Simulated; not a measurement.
# The 1T-PtSSe bilayer (AA) between two gates

Aim: charge, voltage and capacitance of the 1T-PtSSe bilayer (AA) in a field-effect set-up.

Program: an electronic-structure code. Level of theory: plane-wave DFT, PBE-D3(BJ), built-in PAW, in the first sound run; inputs show where later runs differ. Results are calculated unless marked as measured.

**1. Starting point**

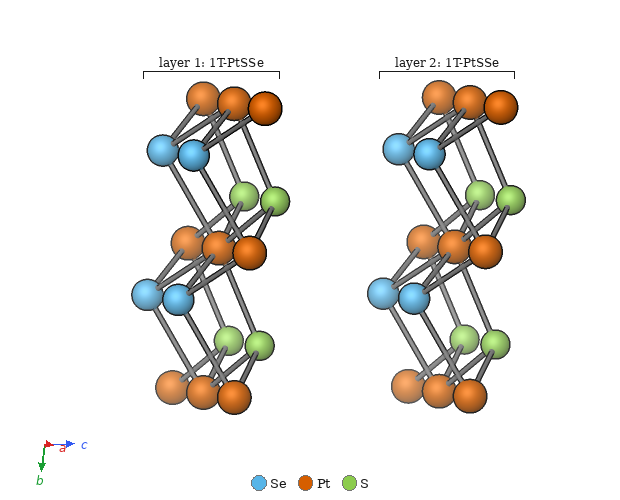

The starting structure, seen from the side, with the c axis across the page (selenium blue, platinum orange, sulfur green). 2×2×1 cells are drawn. Some periodic images of atoms are drawn too.

The cell holds 6 atoms: 2 Se, 2 Pt and 2 S. Its edges and angles: a = 3.660 Å, b = 3.660 Å, c = 45.595 Å, α = 90.0°, β = 90.0°, γ = 120.0°. Regions: layer 1: 1T-PtSSe, 3 atoms (1 Se, 1 Pt and 1 S); layer 2: 1T-PtSSe, 3 atoms (1 Se, 1 Pt and 1 S). Vacuum lies along c.

**2. Relaxing the slab**

The starting cell is a guess, so the in-plane lattice and the atoms are relaxed first, with the slab cut off from its images along the normal.

File input.yaml:

```yaml
crystal:
  lattice:
    - [3.66, 0.0, 0.0]
    - [-1.83, 3.1696529779, 0.0]
    - [0.0, 0.0, 45.5948152947]
  atoms:
    - { symbol: Se, position: [0.6666666667, 0.3333333333, 0.4200038947] }
    - { symbol: Pt, position: [0.0, 0.0, 0.4469363529] }
    - { symbol: S, position: [0.3333333333, 0.6666666667, 0.4665532147] }
    - { symbol: Se, position: [0.6666666667, 0.3333333333, 0.5334467853] }
    - { symbol: Pt, position: [0.0, 0.0, 0.5603792435] }
    - { symbol: S, position: [0.3333333333, 0.6666666667, 0.5799961053] }
  periodic: [true, true, false]
kpoints:
  mp_grid: { grid: [12, 12, 1] }
hamiltonian:
  xc: pbe
  dispersion: d3bj
scf:
  occupations: { method: fermi_dirac, width: 0.05 }
  convergence: { dr2_threshold: 1.0e-09 }
relax:
  f_tol: 0.004
  max_steps: 90
  cell: {}
output:
  write_potential: true
  write_density: true
  volumetric_format: npy
```

Command:

```
$ dft run input.yaml --threads 4 --pin off --max-ram 12288MiB --backend cpu --events-out ev --progress --plain --runs-dir out
```

Numbers of over 12 decimals in the logs are rounded to 6 here.

Log:

```text
Warning: relax.cell: scf.convergence.dr2_threshold = 1e-9 eV is looser than the 2.00594672303e-10 eV advised for a relaxation that steers and ends on the stress (1e-10 eV for each atom of the cell: 6, times the square of relax.cell.stress_2d_tol = 0.05 N/m over 17.3 Å (the atoms' height at the walk's start and 5 Å past either face), 2.891e-2 GPa, over a crystal's default 0.05). What an SCF threshold leaves in a stress goes as its square root, and in the free energy as the threshold itself, and one threshold admits the most on a small cell: [figures from the program's tests cut] Set scf.convergence.dr2_threshold to 2.00594672303e-10 eV or tighter. [rest of the remark cut]
Engine: dft, x86_64-unknown-linux-gnu
Pseudopotentials: kind: paw
Pseudopotential: Se, paw, valence charge 16, recommended cutoff 420 eV (normal), Se.paw
Pseudopotential: Pt, paw, valence charge 18, recommended cutoff 420 eV (normal), Pt.paw
Pseudopotential: S, paw, valence charge 6, recommended cutoff 420 eV (normal), S.paw
Functional definition: PBE
  parameter kappa = 0.804
  parameter beta = 0.066725
  exchange = pbe_x(kappa = kappa, mu = beta*pi^2/3)
  correlation = pbe_c(beta = beta)
Crystal: 6 atoms, lattice volume = 528.942 Å³
Basis set: ecut = 420 eV, 10257 PW (Γ), exchange–correlation on 50×50×640 points (8 copies of the dense FFT grid, shifted against one another)
Bands: 48, of which v1, the nominal top of the filled ones, is band 40 counted from 1 (39 counted from 0)
Symmetry: 6 space group operations
Space group: P3m1 (ITA 156), of the structure as read, at distance tolerance 8.1e-5 Å
k-points: 19 of 144 (time reversal used)
Non-local potential: Se, projectors of the file, l = 0: 2, l = 1: 2, l = 2: 3, l = 3: 1
Non-local potential: Pt, projectors of the file, l = 0: 3, l = 1: 2, l = 2: 2, l = 3: 1
Non-local potential: S, projectors of the file, l = 0: 2, l = 1: 2, l = 2: 2
PAW form: soft (Blöchl's): semilocal exchange-correlation on the pseudo side does not see the compensation charge
PAW one-centre angular grid: Se, 590 points (default); XC on 64 Gauss nodes
PAW one-centre angular grid: Pt, 590 points (default); XC on 64 Gauss nodes
PAW one-centre angular grid: S, 110 points (default); XC on 64 Gauss nodes
Initial density: superposition of atomic densities (neutral atoms: chi_scale 0, normalization atom), corrected by the library's trained network
Initial wavefunctions: pseudopotential atomic-orbital guess
Functional: x = pbe(κ = 0.804, μ = 0.219515), c = pbe(β = 0.066725)
SCF iter   1: F=—  HF=-37791.367438 eV  |F-HF|=—  |Δ(HF+E_count)|=         —  Δρ=2.41e-3  dr2=1.57e-1  ethr=1.77e-3  ⟨swp⟩=17.5  Hψ=6357  notcnv=0
preconditioner: auto → Resta (q_TF=auto, 1.991 Å⁻¹)  ε∞=2.2  [insulator: Δε(μ)=0.817 eV  Ē_g=9.759 eV  σ=0.050 eV  W_gap=1.00  n_scr=46 (ndim 8)  ℏωp=10.7 eV  f_vac=0.763  D(μ)=0.00/eV (n_scr^D=0)  ε∞_Penn≈2.2  vacuum switching on, ρ_ref=6.9e-3 e/Å³]
SCF iter   2: F=—  HF=-37791.387197 eV  |F-HF|=—  |Δ(HF+E_count)|=   1.98e-2  Δρ=2.70e-3  dr2=7.36e-1  ethr=1.96e-4  ⟨swp⟩=5.3  Hψ=2216  notcnv=0  defer=32  recentre
preconditioner: auto → LDOS  [insulator: Δε(μ)=0.152 eV  Ē_g=9.623 eV  σ=0.050 eV  W_gap=0.60  n_scr=46 (ndim 8)  ℏωp=10.7 eV  f_vac=0.763  D(μ)=0.73/eV (n_scr^D=6)  ε∞_Penn≈2.2  β→1.0]
SCF iter   3: F=—  HF=-37791.357455 eV  |F-HF|=—  |Δ(HF+E_count)|=   2.97e-2  Δρ=1.59e-3  dr2=7.00e-2  ethr=1.96e-4  ⟨swp⟩=5.0  Hψ=1808  notcnv=0  defer=32
SCF iter   4: F=—  HF=-37791.351150 eV  |F-HF|=—  |Δ(HF+E_count)|=   6.30e-3  Δρ=6.09e-4  dr2=1.36e-2  ethr=8.75e-5  ⟨swp⟩=3.0  Hψ=1437  notcnv=0  defer=33
SCF iter   5: F=—  HF=-37791.350018 eV  |F-HF|=—  |Δ(HF+E_count)|=   1.13e-3  Δρ=2.79e-4  dr2=1.25e-3  ethr=1.70e-5  ⟨swp⟩=2.8  Hψ=1471  notcnv=0  defer=33
SCF iter   6: F=—  HF=-37791.350081 eV  |F-HF|=—  |Δ(HF+E_count)|=   6.31e-5  Δρ=1.21e-4  dr2=1.74e-4  ethr=1.56e-6  ⟨swp⟩=3.1  Hψ=1651  notcnv=0  defer=33
SCF iter   7: F=—  HF=-37791.350082 eV  |F-HF|=—  |Δ(HF+E_count)|=   1.26e-6  Δρ=4.40e-5  dr2=2.28e-5  ethr=2.17e-7  ⟨swp⟩=3.0  Hψ=1726  notcnv=0  defer=33
SCF iter   8: F=—  HF=-37791.350051 eV  |F-HF|=—  |Δ(HF+E_count)|=   3.15e-5  Δρ=1.74e-5  dr2=2.04e-6  ethr=2.85e-8  ⟨swp⟩=3.0  Hψ=1602  notcnv=0  defer=33
SCF iter   9: F=—  HF=-37791.350175 eV  |F-HF|=—  |Δ(HF+E_count)|=   1.24e-4  Δρ=5.06e-6  dr2=3.80e-7  ethr=2.55e-9  ⟨swp⟩=3.1  Hψ=1813  notcnv=0  defer=33
SCF iter  10: F=—  HF=-37791.350175 eV  |F-HF|=—  |Δ(HF+E_count)|=   1.48e-8  Δρ=2.14e-6  dr2=4.14e-8  ethr=4.75e-10  ⟨swp⟩=3.0  Hψ=1631  notcnv=0  defer=33
SCF iter  11: F=—  HF=-37791.350175 eV  |F-HF|=—  |Δ(HF+E_count)|=   7.20e-9  Δρ=6.23e-7  dr2=2.92e-9  ethr=5.18e-11  ⟨swp⟩=3.1  Hψ=1786  notcnv=0  defer=33
SCF iter  12: F=-37791.350175 eV  HF=-37791.350175 eV  |F-HF|=1.53e-9  |Δ(HF+E_count)|=   5.31e-9  Δρ=2.02e-7  dr2=5.92e-10  ethr=1.25e-12  ⟨swp⟩=12.2  Hψ=7251  notcnv=0
SCF 1 converged in 12 iterations: F = -37791.350175 eV  dr2 = 5.92e-10
  greatest PAW one-centre occupation: 1.000 electrons in one spin orbital (limit 2), on the Pt atom at site 4 (counted from 0), in its partial waves of l = 0
relax step   1: F+E_penalty+E_count = -37791.35017510 eV  Δ(F+E_penalty+E_count) = +0.000e0 eV  max|allowed force component| = 3.574e0 eV/Å  Δτ_max = 0.0000 Å  P = +15.719 N/m  Ω = 528.942 Å³  fix = [c, alpha, beta]  reactions: c +0.000 N/m  (12 SCF iters, accepted)
Crystal: 6 atoms, lattice volume = 533.542 Å³
Basis set: ecut = 420 eV, 10425 PW (Γ), exchange–correlation on 50×50×640 points (8 copies of the dense FFT grid, shifted against one another)
Initial density: handed on by an earlier stage of this run
Initial wavefunctions: those handed on with the density
iter 1 solved again at ethr=2.48e-4 eV; its pass at ethr=3.10e-3 eV (dr2=1.98e-1 eV) is discarded
SCF iter   1: F=—  HF=-37792.566887 eV  |F-HF|=—  |Δ(HF+E_count)|=         —  Δρ=7.69e-3  dr2=2.02e-1  ethr=2.48e-4  ⟨swp⟩=3.3  Hψ=5944  notcnv=0
preconditioner: auto → Resta (q_TF=auto, 1.989 Å⁻¹)  ε∞=2.4  [insulator: Δε(μ)=0.512 eV  Ē_g=9.123 eV  σ=0.050 eV  W_gap=0.99  n_scr=46 (ndim 8)  ℏωp=10.7 eV  f_vac=0.756  D(μ)=0.02/eV (n_scr^D=0)  ε∞_Penn≈2.4  vacuum switching on, ρ_ref=6.0e-3 e/Å³]
SCF iter   2: F=—  HF=-37792.565343 eV  |F-HF|=—  |Δ(HF+E_count)|=   1.54e-3  Δρ=4.57e-3  dr2=4.28e-1  ethr=2.48e-4  ⟨swp⟩=4.6  Hψ=2126  notcnv=0  defer=18
SCF iter   3: F=—  HF=-37792.549109 eV  |F-HF|=—  |Δ(HF+E_count)|=   1.62e-2  Δρ=3.41e-3  dr2=2.43e-1  ethr=2.48e-4  ⟨swp⟩=4.3  Hψ=1707  notcnv=0  defer=29
[...]
SCF iter  10: F=—  HF=-37792.616727 eV  |F-HF|=—  |Δ(HF+E_count)|=   2.72e-6  Δρ=9.28e-6  dr2=5.56e-7  ethr=2.93e-8  ⟨swp⟩=2.9  Hψ=1411  notcnv=0  defer=31
SCF iter  11: F=—  HF=-37792.616847 eV  |F-HF|=—  |Δ(HF+E_count)|=   1.20e-4  Δρ=3.52e-6  dr2=1.04e-7  ethr=6.95e-10  ⟨swp⟩=3.3  Hψ=2052  notcnv=0  defer=31
SCF iter  12: F=—  HF=-37792.616847 eV  |F-HF|=—  |Δ(HF+E_count)|=   4.20e-8  Δρ=2.10e-6  dr2=1.10e-7  ethr=1.29e-10  ⟨swp⟩=3.3  Hψ=1756  notcnv=0  defer=31
SCF iter  13: F=—  HF=-37792.616847 eV  |F-HF|=—  |Δ(HF+E_count)|=   1.20e-8  Δρ=1.20e-6  dr2=2.76e-8  ethr=1.29e-10  ⟨swp⟩=2.1  Hψ=1113  notcnv=0  defer=31
SCF iter  14: F=—  HF=-37792.616847 eV  |F-HF|=—  |Δ(HF+E_count)|=   4.07e-9  Δρ=4.45e-7  dr2=3.45e-9  ethr=3.45e-11  ⟨swp⟩=2.1  Hψ=1223  notcnv=0  defer=31
SCF iter  15: F=—  HF=-37792.616847 eV  |F-HF|=—  |Δ(HF+E_count)|=   1.29e-9  Δρ=2.20e-7  dr2=1.06e-9  ethr=1.25e-12  ⟨swp⟩=11.1  Hψ=6501  notcnv=0
SCF iter  16: F=-37792.616847 eV  HF=-37792.616847 eV  |F-HF|=7.20e-10  |Δ(HF+E_count)|=  7.13e-10  Δρ=8.10e-8  dr2=5.87e-11  ethr=1.25e-12  ⟨swp⟩=9.0  Hψ=5277  notcnv=0
SCF 3 converged in 16 iterations: F = -37792.616847 eV  dr2 = 5.87e-11
relax step   3: F+E_penalty+E_count = -37792.61684678 eV  Δ(F+E_penalty+E_count) = -8.173e-2 eV  max|allowed force component| = 2.100e-1 eV/Å  Δτ_max = 0.1914 Å  P = +0.326 N/m  Ω = 521.186 Å³  energy of the carried Pulay correction = +4.068e-4 eV  fix = [c, alpha, beta]  reactions: c +0.000 N/m  (16 SCF iters, accepted)
[...]
relax step   4: F+E_penalty+E_count = -37792.62056617 eV  Δ(F+E_penalty+E_count) = -3.719e-3 eV  max|allowed force component| = 8.210e-2 eV/Å  Δτ_max = 0.0215 Å  P = +0.074 N/m  Ω = 524.181 Å³  energy of the carried Pulay correction = +2.490e-4 eV  fix = [c, alpha, beta]  reactions: c +0.000 N/m  (10 SCF iters, accepted)
[...]
relax step   5: F+E_penalty+E_count = -37792.62089705 eV  Δ(F+E_penalty+E_count) = -3.309e-4 eV  max|allowed force component| = 3.206e-3 eV/Å  Δτ_max = 0.0103 Å  P = +0.003 N/m  Ω = 524.979 Å³  energy of the carried Pulay correction = +2.071e-4 eV  fix = [c, alpha, beta]  reactions: c +0.000 N/m  (10 SCF iters, accepted)
[...]
relax step   6: F+E_penalty+E_count = -37792.62091305 eV  Δ(F+E_penalty+E_count) = -1.600e-5 eV  max|allowed force component| = 2.193e-3 eV/Å  Δτ_max = 0.0062 Å  P = +0.013 N/m  Ω = 525.079 Å³  energy of the carried Pulay correction = +2.018e-4 eV  fix = [c, alpha, beta]  reactions: c +0.000 N/m  (9 SCF iters, accepted)
Initial wavefunctions: pseudopotential atomic-orbital guess (no wavefunctions were taken with the density)
iter 1 solved again at ethr=1.00e-7 eV; its pass at ethr=3.10e-3 eV (dr2=8.02e-5 eV) is discarded
SCF iter   1: F=—  HF=-37792.620532 eV  |F-HF|=—  |Δ(HF+E_count)|=         —  Δρ=6.69e-6  dr2=4.03e-8  ethr=1.00e-7  ⟨swp⟩=6.3  Hψ=10431  notcnv=0
preconditioner: auto → LDOS  [insulator: Δε(μ)=0.386 eV  Ē_g=9.137 eV  σ=0.050 eV  W_gap=0.96  n_scr=34 (ndim 8)  ℏωp=10.7 eV  f_vac=0.761  D(μ)=0.08/eV (n_scr^D=2)  ε∞_Penn≈2.4  β→1.0]
SCF iter   2: F=—  HF=-37792.620742 eV  |F-HF|=—  |Δ(HF+E_count)|=   2.10e-4  Δρ=1.63e-6  dr2=1.41e-8  ethr=5.04e-11  ⟨swp⟩=4.7  Hψ=2997  notcnv=0
SCF iter   3: F=—  HF=-37792.620742 eV  |F-HF|=—  |Δ(HF+E_count)|=   3.16e-9  Δρ=6.85e-7  dr2=9.46e-9  ethr=1.76e-11  ⟨swp⟩=3.0  Hψ=1917  notcnv=0
SCF iter   4: F=—  HF=-37792.620742 eV  |F-HF|=—  |Δ(HF+E_count)|=  7.57e-10  Δρ=3.03e-7  dr2=2.13e-9  ethr=1.18e-11  ⟨swp⟩=2.9  Hψ=1475  notcnv=0
SCF iter   5: F=-37792.620742 eV  HF=-37792.620742 eV  |F-HF|=2.18e-11  |Δ(HF+E_count)|=  2.69e-10  Δρ=1.40e-7  dr2=1.42e-10  ethr=1.25e-12  ⟨swp⟩=18.1  Hψ=7329  notcnv=0
SCF 7 converged in 5 iterations: F = -37792.620742 eV  dr2 = 1.42e-10
relax step   7: F+E_penalty+E_count = -37792.62074174 eV  Δ(F+E_penalty+E_count) = +1.713e-4 eV  max|allowed force component| = 2.162e-3 eV/Å  Δτ_max = 0.0000 Å  P = +0.007 N/m  Ω = 525.079 Å³  fix = [c, alpha, beta]  reactions: c +0.000 N/m  stress off target by 7.08e-3 N/m on what of the cell is left free  SCF on the basis re-selected at this cell (its energy is not comparable with the rows above)  (5 SCF iters)
basis re-selected at this cell: Δ(F+E_penalty+E_count) = +1.713e-4 eV, ΔP = -0.006 N/m vs the last step (what re-selecting the basis moved, of the pressure what is left beyond the Pulay correction that the steps carried, after the strain that the cell walked since its last selection, with what the two solves' SCF thresholds leave and, on support functions, any second-order correction that the steps lacked; it is no m [...]
WARN: The output density's exchange-correlation potential varies sharply where the density is thin. Do not read a vacuum level from v_tot or v_xc, or from such a field of the output density. On a cell that repeats whose density bears no net charge and no dipole along the vacuum's axis use v_es (v_loc + v_h of the components); under efield.dipole_correction with no amplitude use v_es + v_field, which holds any externa [...]
SCF converged after 5 iterations
Free energy (F): -37792.620742 eV
Harris-Foulkes:  -37792.620742 eV  (|F-HF|=2.18e-11)
Internal energy: -37792.619616 eV  (E = F + TS)
E sigma→0 (E₀):  -37792.620179 eV
Entropy (-TS):   -0.001125 eV (-0.188 meV/atom)
Fermi energy:    -4.966451 eV
--- Per-component energies (eV) ---
  E_band       = -2667.367988
  E_kinetic    = 1723.932877
  E_local      = -430973.111597  (includes V_loc(G=0)·N_el)
  E_nonlocal   = -735.385283
  E_hartree    = 214222.389941
  E_xc         = -926.156848
  E_vxc        = -976.942436  (∫ρ·V_xc dr)
  E_paw        = -23931.576170  (= ΣΔE_a)
  E_vpaw       = -150.639536  (= ΣTr[D̂ρ^β])
  E_aug_tail   = -0.000778  (compensation charges beyond the density's cutoff)
  E_ewald      = 202829.516113
  E_disp       = -2.227871  (pairwise vdW)
  E_smearing   = -0.001125  (= −TS)
  E_closure    = 0.000000  (closes the sum)
  Σ components = -37792.620742   (vs F -37792.620742, Δ=0.00e0)
--- Forces (eV/Å), atoms counted from 1 ---
  atom   1  Se    -0.00000000     0.00000000    -0.00094189
  atom   2  Pt     0.00000000    -0.00000000     0.00037703
  atom   3  S     -0.00000000     0.00000000    -0.00141984
  atom   4  Se    -0.00000000     0.00000000     0.00216232
  atom   5  Pt    -0.00000000    -0.00000000     0.00049630
  atom   6  S     -0.00000000     0.00000000    -0.00067049
  max |Σ_I F_I| component: 3.42e-6 eV/Å
--- 2D stress c σ (N/m, compression-positive) ---
        0.007076      -0.000000      -0.000000
        0.000000       0.007076       0.000000
       -0.000000       0.000000       0.000000
  P = ½ c Tr σ = 0.0071 N/m
--- Band table (eV; the first three rows and the last of 19) ---
  k-point 0: bands = [... 36 lower, -6.5226, -6.0359, -6.0359, -5.4026, -3.3573, -3.3573, -2.7025, -2.7025, ... 4 higher]
  k-point 1: bands = [... 36 lower, -6.4994, -6.0119, -5.9614, -5.1769, -3.7639, -3.4857, -3.1437, -2.7940, ... 4 higher]
  k-point 2: bands = [... 36 lower, -6.5294, -6.0287, -5.9228, -5.4190, -4.2066, -3.7533, -3.7160, -2.9732, ... 4 higher]
  k-point 18: bands = [... 36 lower, -7.3308, -7.1859, -6.8543, -6.5172, -4.7909, -4.2587, -3.5556, -3.2202, ... 4 higher]
  the weakly bound empty levels are not read free of the cell's end (no_gap_told)
--- Relaxed structure (6 steps of the walk, 6 accepted, 1 SCFs on fresh bases) ---
  F+E_penalty+E_count = -37792.62074174 eV   max|allowed force component| = 2.162e-3 eV/Å   (the final SCF, on the basis selected at the relaxed cell)
  cell:  # Å, volume = 525.0793 Å³
    - [3.646611, 0, 0]
    - [-1.823305, 3.158058, 0]
    - [0, 0, 45.5948152947]
  atoms:
    - { symbol: Se, position: [0.666667, 0.333333, 0.419574] }
    - { symbol: Pt, position: [0, 0, 0.449210] }
    - { symbol: S, position: [0.333333, 0.666667, 0.475292] }
    - { symbol: Se, position: [0.666667, 0.333333, 0.526306] }
    - { symbol: Pt, position: [0, 0, 0.555131] }
    - { symbol: S, position: [0.333333, 0.666667, 0.581803] }
```

Run time: 70 s. Hardware: 4 threads of Intel Xeon Gold 6455B (Sapphire Rapids), shared host; peak memory 1.2 GiB.

Step by step:

```
step  energy less that of the first step (eV)  largest force component (eV/Å)  volume (Å³)
   1                                   0.0000                          3.5743       528.94
   2                                  -1.1849                          0.6950       533.54
   3                                  -1.2667                          0.2100       521.19
   4                                  -1.2704                          0.0821       524.18
   5                                  -1.2707                          0.0032       524.98
   6                                  -1.2707                          0.0022       525.08
  7*                                  -1.2706                          0.0022       525.08
```

Relaxation steps marked * repeat the geometry before them on a plane-wave basis chosen anew for their cell, so energy and pressure can jump there.

Forces are held to the 6 operations that the run works with; a distortion that breaks them can't arise in this run.

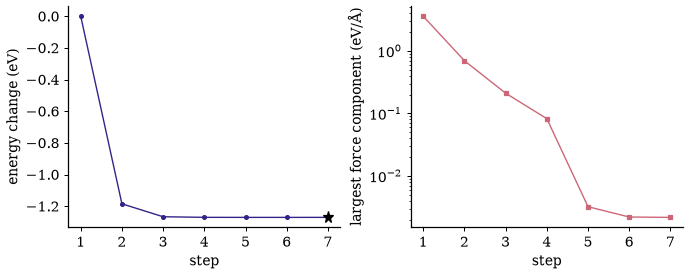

Energy and largest force along the relaxation. Stars mark steps on a basis chosen anew.

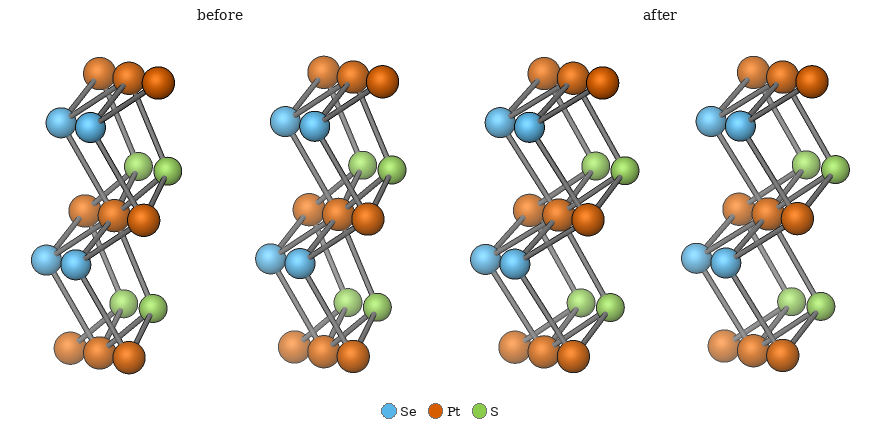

Before and after, at one scale.

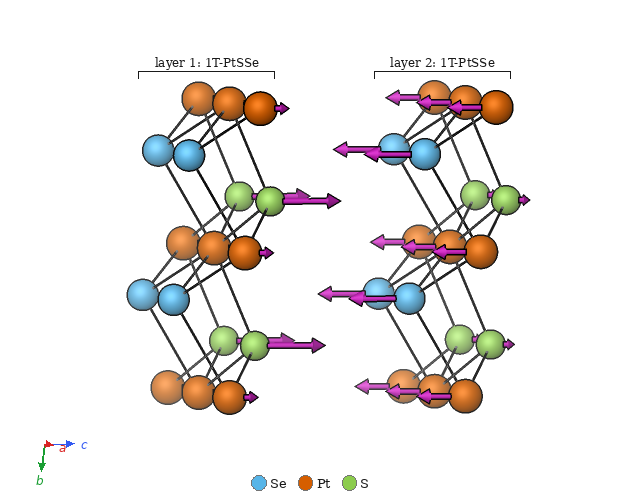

Displacements in the relaxation, exaggerated, measured against the changing cell; the longest in the cell stands for 0.40 Å. 2×2×1 cells are drawn. Some periodic images of atoms are drawn too.

```
cell as run  before  after  change
      a (Å)   3.660  3.647  -0.4 %
      b (Å)   3.660  3.647  -0.4 %
```

The atoms that moved most (Å, along periodic axes as changes of fractional coordinates times the final cell, across vacuum about the mean position):

```
atom     dx     dy      dz  length
  S3  0.000  0.000   0.398   0.398
 Se4  0.000  0.000  -0.326   0.326
 Pt5  0.000  0.000  -0.239   0.239
 Pt2  0.000  0.000   0.104   0.104
  S6  0.000  0.000   0.082   0.082
 Se1  0.000  0.000  -0.020   0.020
```

Final coordinates:

```xyz
6
Lattice="3.6466 0.0000 0.0000 -1.8233 3.1581 0.0000 0.0000 0.0000 45.5948" Properties=species:S:1:pos:R:3
Se    1.8233    1.0527   19.1304
Pt    0.0000    0.0000   20.4817
S     0.0000    2.1054   21.6708
Se    1.8233    1.0527   23.9968
Pt    0.0000    0.0000   25.3111
S     0.0000    2.1054   26.5272
```

Numbers from this step:

| Item | Value |
| --- | --- |
| energy at zero smearing | -37792.6202 eV |

The lattice constant a goes from 3.660 to 3.647 Å.

[end of part 1 of 3]

[Logs are printed without paths, hosts, clocks, repeated set-up lines and the standing remarks that a program may print on its own settings, such as how far it seeks lower states.]

[Hosts, paths, dates, database ids (printed as entryN), source tags and the programs' standing remarks are cut or masked in the printed files.]

[Maps of the electrostatic potential energy from the program leave out the sawtooth potential of an applied field or a dipole correction, so their vacuum need not be flat; planar profiles and work functions include it.]
